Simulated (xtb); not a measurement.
# BSiH3 (SMILES B[SiH]): levels of theory compared

Wanted: a comparison of 3 runs (GFN2-xTB, GFN0-xTB, GFN1-xTB) of BSiH3. 

Program for the calculation: xtb 6.7.1.

## 1. The molecule

BSiH3 has 5 atoms, charge 0, and is taken as a triplet. SMILES: `B[SiH]`. The B1–H3 distance was set to 2.122 Å, away from the relaxed value. At this shape the atoms don't form one bonded unit as the SMILES string has it.

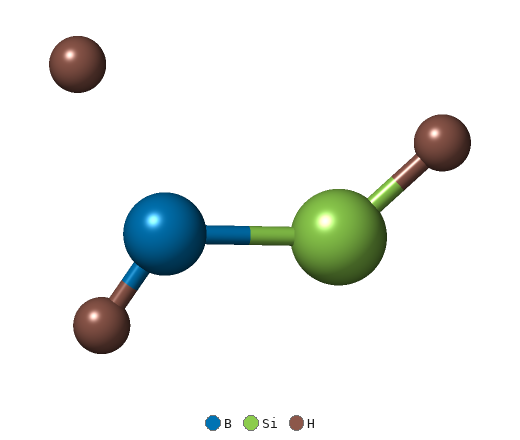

Viewed from a chosen angle; boron blue, silicon green, hydrogen brown.

## 2. Energy and gradient at GFN2-xTB (run 1)

.CHRG

```
0
```

.UHF

```
2
```

start.xyz

```xyz
5

B      0.670848    -0.778107    -0.211614
Si     1.638358     0.759513    -0.688724
H     -1.303690    -0.620750     0.549520
H      1.141168    -1.849677    -0.328234
H      1.363618     2.209263    -0.674084
```

Started as:

```
$ xtb --json --grad -- start.xyz > out.txt 2> xtb.err
```

The log of the run:

```text
* xtb version 6.7.1
[...]
          :  # basis functions                  17          :
[...]
          :  # electrons                        10          :
[...]
          :  Hamiltonian                  GFN2-xTB          :
[...]
          :  net charge                          0          :
          :  unpaired electrons                  2          :
[...]
   *** convergence criteria satisfied after 14 iterations ***
[...]
         ::                     SUMMARY                     ::
         :::::::::::::::::::::::::::::::::::::::::::::::::::::
         :: total energy              -4.285641097570 Eh    ::
         :: gradient norm              0.057150033515 Eh/a0 ::
         :: HOMO-LUMO gap              2.066000404018 eV    ::
         ::.................................................::
         :: SCC energy                -4.320899349006 Eh    ::
         :: -> isotropic ES            0.023244895286 Eh    ::
         :: -> anisotropic ES          0.001996537057 Eh    ::
         :: -> anisotropic XC         -0.000244591416 Eh    ::
         :: -> dispersion             -0.002899681006 Eh    ::
         :: repulsion energy           0.035258251437 Eh    ::
         :: add. restraining           0.000000000000 Eh    ::
         :: total charge               0.000000000000 e     ::
         :::::::::::::::::::::::::::::::::::::::::::::::::::::
[...]
         6        1.0000           -0.2965786              -8.0703 (HOMO)
         7                         -0.2206544              -6.0043 (LUMO)
[...]
     #   Z          covCN         q      C6AA      α(0)
     1   5          1.888     0.133    39.857    13.292
     2  14          1.866     0.286   189.518    29.256
     3   1          0.000    -0.264    42.871    11.972
     4   1          0.937    -0.079     4.869     3.450
     5   1          0.915    -0.076     4.799     3.426
[...]
     #   Z sym  total        # sym  WBO       # sym  WBO       # sym  WBO
 ---------------------------------------------------------------------------
     1   5      3.292 --     2      1.531     4      0.964     3      0.714
     2  14      2.634 --     1      1.531     5      0.905     3      0.174
     3   1      0.898 --     1      0.714     2      0.174
     4   1      0.994 --     1      0.964
     5   1      0.993 --     2      0.905
 ---------------------------------------------------------------------------
[...]
molecular dipole:
                 x           y           z       tot (Debye)
 q only:        1.339       0.482      -0.554
   full:        1.147       0.690      -0.492       3.625
molecular quadrupole (traceless):
[...]
          | TOTAL ENERGY               -4.285641097570 Eh   |
          | GRADIENT NORM               0.057150033515 Eh/α |
          | HOMO-LUMO GAP               2.066000404018 eV   |
           -------------------------------------------------
[...]
```

Standard error:

```text
normal termination of xtb
```

Wall time 0.017 s (1 thread of Arm Neoverse V2, shared host).

## 3. Energy and gradient at GFN0-xTB (run 2)

mol.xyz

```xyz
5
BH3Si
B      0.670848    -0.778107    -0.211614
Si     1.638358     0.759513    -0.688724
H     -1.303690    -0.620750     0.549520
H      1.141168    -1.849677    -0.328234
H      1.363618     2.209263    -0.674084
```

Started as:

```
$ xtb mol.xyz --gfn 0 -u 2 --json --grad -P 1 > mol.out
```

The log of the run:

```text
* xtb version 6.7.1
[...]
          :  # basis functions                  20          :
[...]
          :  # electrons                        10          :
[...]
 Zeroth order Hamiltonian       ...        0 min,  0.000 sec ( 20.170%)
[...]
         ::                     SUMMARY                     ::
         :::::::::::::::::::::::::::::::::::::::::::::::::::::
         :: total energy              -4.578893072617 Eh    ::
         :: gradient norm              0.037392956466 Eh/a0 ::
         :: HOMO-LUMO gap              1.198776745249 eV    ::
         ::.................................................::
         :: H0 energy                 -4.594890489028 Eh    ::
         :: repulsion energy           0.045800052648 Eh    ::
         :: electrostat energy        -0.028945487536 Eh    ::
         :: -> Gsolv                   0.000000000000 Eh    ::
         ::    -> Gsasa                0.000000000000 Eh    ::
         ::    -> Gshift               0.000000000000 Eh    ::
         :: dispersion energy         -0.000857148700 Eh    ::
         :: short-range corr.          0.000000000000 Eh    ::
         :: add. restraining           0.000000000000 Eh    ::
         :: total charge              -0.000000000000 e     ::
         :::::::::::::::::::::::::::::::::::::::::::::::::::::
[...]
         6        1.0000           -0.3224336              -8.7739 (HOMO)
         7                         -0.2783793              -7.5751 (LUMO)
[...]
     #   Z          covCN         q      C6AA      α(0)
     1   5          1.888    -0.158    63.759    15.808
     2  14          1.866     0.366   214.778    30.408
     3   1          0.000    -0.056    10.597     5.952
     4   1          0.937     0.000     3.048     2.730
     5   1          0.915    -0.152     7.796     4.367
[...]
     #   Z sym  total        # sym  WBO       # sym  WBO       # sym  WBO
 ---------------------------------------------------------------------------
     1   5      2.669 --     2      1.435     4      0.870     3      0.301
     2  14      2.504 --     1      1.435     5      0.923
     3   1      0.395 --     1      0.301
     4   1      0.925 --     1      0.870
     5   1      0.987 --     2      0.923
 ---------------------------------------------------------------------------
[...]
          | TOTAL ENERGY               -4.578893072617 Eh   |
          | GRADIENT NORM               0.037392956466 Eh/α |
          | HOMO-LUMO GAP               1.198776745249 eV   |
           -------------------------------------------------
[...]
```

Standard error:

```text
normal termination of xtb
```

Wall time 0.017 s (1 thread of Arm Neoverse V2, shared host).

## 4. Energy and forces at GFN1-xTB (run 3)

geom.xyz

```xyz
5

B      0.67085    -0.77811    -0.21161
Si     1.63836     0.75951    -0.68872
H     -1.30369    -0.62075     0.54952
H      1.14117    -1.84968    -0.32823
H      1.36362     2.20926    -0.67408
```

Started as:

```
$ xtb geom.xyz --uhf 2 --gfn 1 --grad --parallel 1 | tee geom.out
```

The log of the run:

```text
* xtb version 6.7.1
[...]
          :  # basis functions                  20          :
[...]
          :  # electrons                        10          :
[...]
          :  Hamiltonian                  GFN1-xTB          :
[...]
          :  net charge                          0          :
          :  unpaired electrons                  2          :
[...]
   *** convergence criteria satisfied after 12 iterations ***
[...]
         ::                     SUMMARY                     ::
         :::::::::::::::::::::::::::::::::::::::::::::::::::::
         :: total energy              -4.603591074782 Eh    ::
         :: gradient norm              0.058389283302 Eh/a0 ::
         :: HOMO-LUMO gap              2.316972786796 eV    ::
         ::.................................................::
         :: SCC energy                -4.646786107006 Eh    ::
         :: -> electrostatic           0.004561873886 Eh    ::
         :: repulsion energy           0.044410311459 Eh    ::
         :: dispersion energy         -0.001215279235 Eh    ::
         :: halogen bond corr.         0.000000000000 Eh    ::
         :: add. restraining           0.000000000000 Eh    ::
         :: total charge               0.000000000000 e     ::
         :::::::::::::::::::::::::::::::::::::::::::::::::::::
[...]
         6        1.0000           -0.3403182              -9.2605 (HOMO)
         7                         -0.2551710              -6.9436 (LUMO)
[...]
     #   Z sym  total        # sym  WBO       # sym  WBO       # sym  WBO
 ---------------------------------------------------------------------------
     1   5      3.212 --     2      1.677     4      0.884     3      0.588
     2  14      2.983 --     1      1.677     5      0.931     3      0.272
                             4      0.103
     3   1      0.888 --     1      0.588     2      0.272
     4   1      1.007 --     1      0.884     2      0.103
     5   1      1.013 --     2      0.931
 ---------------------------------------------------------------------------
[...]
          | TOTAL ENERGY               -4.603591074782 Eh   |
          | GRADIENT NORM               0.058389283302 Eh/α |
          | HOMO-LUMO GAP               2.316972786796 eV   |
           -------------------------------------------------
[...]
```

Standard error:

```text
normal termination of xtb
```

It took 0.017 s on 1 thread of Arm Neoverse V2, shared host.

## 5. Overview of the runs

| run | level | energy (Eh) | dipole moment (D) | HOMO energy (eV) | LUMO energy (eV) | wall time |
| --- | --- | --- | --- | --- | --- | --- |
| 1 | GFN2-xTB | -4.285641 | 3.62 | -8.07 | -6.00 | 0.017 s |
| 2 | GFN0-xTB | -4.578893 | 7.91 | -8.77 | -7.58 | 0.017 s |
| 3 | GFN1-xTB | -4.603591 | 3.67 | -9.26 | -6.94 | 0.017 s |

## 6. Results

```
                          quantity         value
               run 3: total energy   -4.60359 Eh
              run 3: dipole moment        3.67 D
run 3: HOMO energy (partly filled)      -9.26 eV
                run 3: LUMO energy      -6.94 eV
          run 3: dispersion energy  -3.19 kJ/mol
   run 3: largest force on an atom    2.127 eV/Å
```

What this shows: The dipole moment runs from 3.62 D (GFN2-xTB) to 7.91 D (GFN0-xTB). All runs together took 0.051 s, the longest 0.017 s.
